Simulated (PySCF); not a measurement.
C3H8O2Si (SMILES C=C(C)[SiH](O)O)

Input file:

```
{"job": {"kind": "nmr", "xc": "PBE0", "basis": "pcSseg-1", "pop": false}, "charge": 0, "multiplicity": 1}
C     -0.154800     0.437000    -1.520000
C     -0.441700    -0.114700    -0.343200
C     -1.769800     0.253600     0.352000
Si     0.834100    -1.017300     0.718300
O      2.342800    -0.824800    -0.278000
O      0.616700    -2.670300     0.655800
H      0.831200     0.352200    -1.815000
H     -0.832500     1.121600    -1.979100
H     -2.109700     0.990100    -0.314200
H     -1.526000     0.496700     1.296300
H     -2.525200    -0.560800     0.312000
H      0.908100    -0.486100     2.066800
H      3.181000    -1.123700     0.288400
H     -0.151000    -3.044000     1.051900
```

Run with:

```sh
OMP_NUM_THREADS=1 python probes_run.py task.json out
```

Geometry: GFN2-xTB, MD frame at 250 fs, 600 K.

The calculation used PBE0/pcSseg-1, SCF density, gas phase, non-relativistic in PySCF 2.14.0.

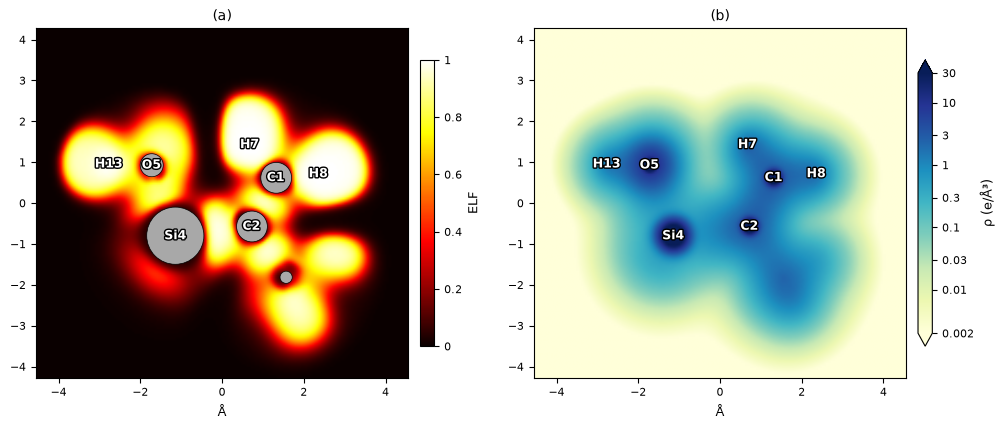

Figure 1. (a) ELF; (b) total electron density on the plane of atoms C2, Si4 and O5. Grey discs cover the atomic cores in the ELF map.

Q: What does the map show?

A: Atoms in the plane: C, Si, O and H.
C–C (1.33 Å): ρ at the midpoint is about 2.3 e/Å³; the ELF peaks at about 0.90 between the atoms; a multiple bond.
C–Si (1.89 Å): ρ is about 0.96 e/Å³ halfway; the ELF peaks at about 0.95 between the atoms (localised, covalent bonding).
Si–O (1.82 Å): ρ at the midpoint is about 0.83 e/Å³; the ELF peaks at about 0.85 between the atoms (a shared but strongly polarised pair).
C–H (1.03 Å): the density is about 2.3 e/Å³ at the midpoint; the ELF climbs to about 1 towards the hydrogen, as it does in any bond to H: a covalent bond by its length.
The ELF also peaks beside O5, away from the bonds: lone-pair regions.

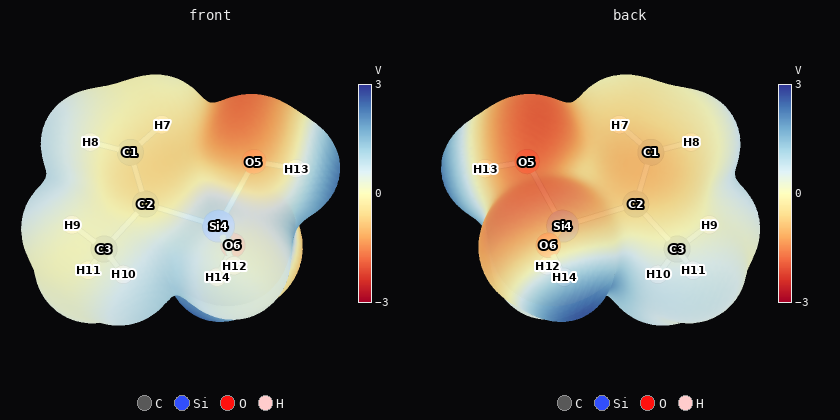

Figure 2. The molecular electrostatic potential painted on the density surface at 0.002 e/bohr³, seen from the front and from behind; the colour scale runs from red (negative) to blue (positive).

Q: Which sites attract a positive test charge, and which a negative one?

A: A positive charge is drawn to the negative regions and a negative charge to the positive ones. The most negative region (about −1.9 V, or −44 kcal/mol for a unit charge) lies over O5, the most positive (about +2.5 V, or +58 kcal/mol for a unit charge) over H14. O5 is a likely acceptor of a hydrogen bond.

Q: What dipole moment does the calculation give?

A: Its dipole moment is 2.83 D.

Time and hardware: the PBE0/pcSseg-1 NMR shielding run behind this (14 atoms in its input) needed 27 s (wall time) on one thread of Intel Xeon Platinum 8488C, with a peak memory of 0.71 GiB. The host was shared, so the time is rough.
